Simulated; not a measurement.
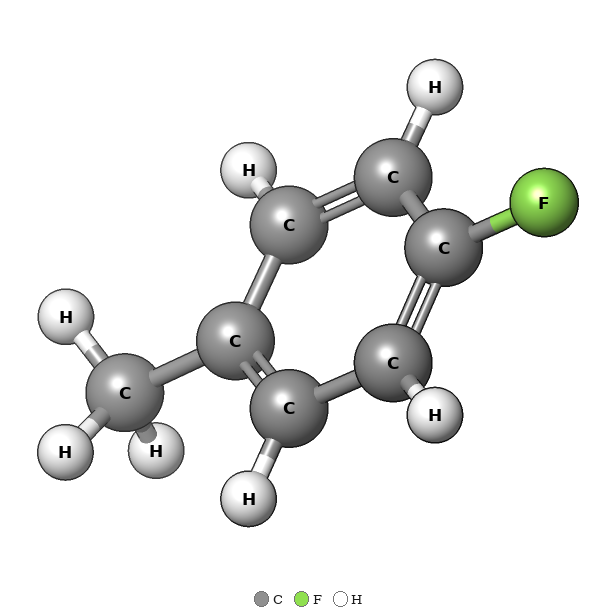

Starting geometry of the run.

The calculation was set up as follows.

```yaml
crystal:
  periodic: [false, false, false]
  atoms:
    - {symbol: C, position_ang: [0.706643, -2.066741, 0.469171]}
    - {symbol: C, position_ang: [0.240183, -0.680866, 0.140506]}
    - {symbol: C, position_ang: [0.991810, 0.432939, 0.502920]}
    - {symbol: C, position_ang: [0.556483, 1.720514, 0.230360]}
    - {symbol: C, position_ang: [-0.650821, 1.886588, -0.417126]}
    - {symbol: F, position_ang: [-1.080243, 3.127175, -0.688778]}
    - {symbol: C, position_ang: [-1.425053, 0.809496, -0.797856]}
    - {symbol: C, position_ang: [-0.969228, -0.468607, -0.514664]}
    - {symbol: H, position_ang: [0.337745, -2.384205, 1.449514]}
    - {symbol: H, position_ang: [1.796323, -2.123408, 0.496882]}
    - {symbol: H, position_ang: [0.348203, -2.791369, -0.264227]}
    - {symbol: H, position_ang: [1.941649, 0.293352, 1.008500]}
    - {symbol: H, position_ang: [1.140759, 2.588863, 0.508666]}
    - {symbol: H, position_ang: [-2.364336, 0.977422, -1.310119]}
    - {symbol: H, position_ang: [-1.570115, -1.321120, -0.813759]}
basis:
  gaussian: {orbitals: def2-SVP}
magnetization: {spin_polarized: true, initial_magnetization: 0}
hamiltonian: {xc: {name: PBE}}
md: {timestep: 0.5 fs, n_steps: 30, ensemble: nvt_nose_hoover, temperature: 700, initial_velocities: maxwell_boltzmann, seed: 884}
```

It was started with:

```sh
dft run in.yaml --threads 2 --pin off --events-out ev --progress --plain --max-ram 32768MiB --backend cpu
```

What the program printed (its end):

```
mean field -10069.81657641 eV, -370.0589336164 hartree, gradient 2.4e-5 eV, S^2 0.000000; 1 other end points of the search recorded, 0 dependent functions left out
the calculation of the forces begins
reference -10069.81661056 eV, -370.0589348713 hartree; 29, 29 occupied and 118, 118 virtual orbitals, 1660 factors
md step    30: t =    15.00 fs  T =   372.3 K  F+E_penalty+E_count = -10069.81657641 eV  E_kin = 0.625634 eV  conserved = -10069.19556252 eV  (39 SCF iters)
Total energy: -10069.81661056 eV, -370.0589348713 hartree
Atom 0 at     0.745596    -2.172480     0.406673 Å, force    -0.287110    -1.040698     0.820836 eV/Å
Atom 1 at     0.277521    -0.751815     0.140338 Å, force     0.492407     0.900058     0.303745 eV/Å
Atom 2 at     1.022108     0.416968     0.545432 Å, force    -0.465557    -0.472328     0.659216 eV/Å
Atom 3 at     0.542904     1.738984     0.298963 Å, force     0.654955     1.435436     0.265618 eV/Å
Atom 4 at    -0.630021     1.989894    -0.461430 Å, force    -1.074182    -2.173150     0.248552 eV/Å
Atom 5 at    -1.129242     3.247196    -0.785084 Å, force     0.937187    -1.822033     0.591072 eV/Å
Atom 6 at    -1.428682     0.780003    -0.751407 Å, force    -0.834019     2.788955    -0.908245 eV/Å
Atom 7 at    -0.986857    -0.515046    -0.461315 Å, force     0.563933     0.426731     0.128986 eV/Å
Atom 8 at     0.471770    -2.536586     1.468705 Å, force     0.353158     0.617561    -0.888854 eV/Å
Atom 9 at     1.862028    -2.348595     0.307180 Å, force    -0.804713     0.298545    -0.068165 eV/Å
Atom 10 at     0.190118    -2.932894    -0.232176 Å, force     0.561850     0.705720     0.186827 eV/Å
Atom 11 at     1.899212     0.296849     1.269391 Å, force    -0.730120     0.115137    -1.076926 eV/Å
Atom 12 at     1.114600     2.628047     0.766628 Å, force    -0.679765    -1.133004    -0.788179 eV/Å
Atom 13 at    -2.454406     0.994640    -1.259658 Å, force     1.488450    -0.540876     0.743832 eV/Å
Atom 14 at    -1.632418    -1.374630    -0.668021 Å, force    -0.176476    -0.106053    -0.218315 eV/Å
Dipole moment:     0.095364    -0.359090     0.146452 e Å
```

Self-consistency was reached.

The calculation behind this (15 atoms in its input) took 2.1 min on 2 threads of AMD EPYC 7R13. The host was shared, so the time is rough. The program was a development build.
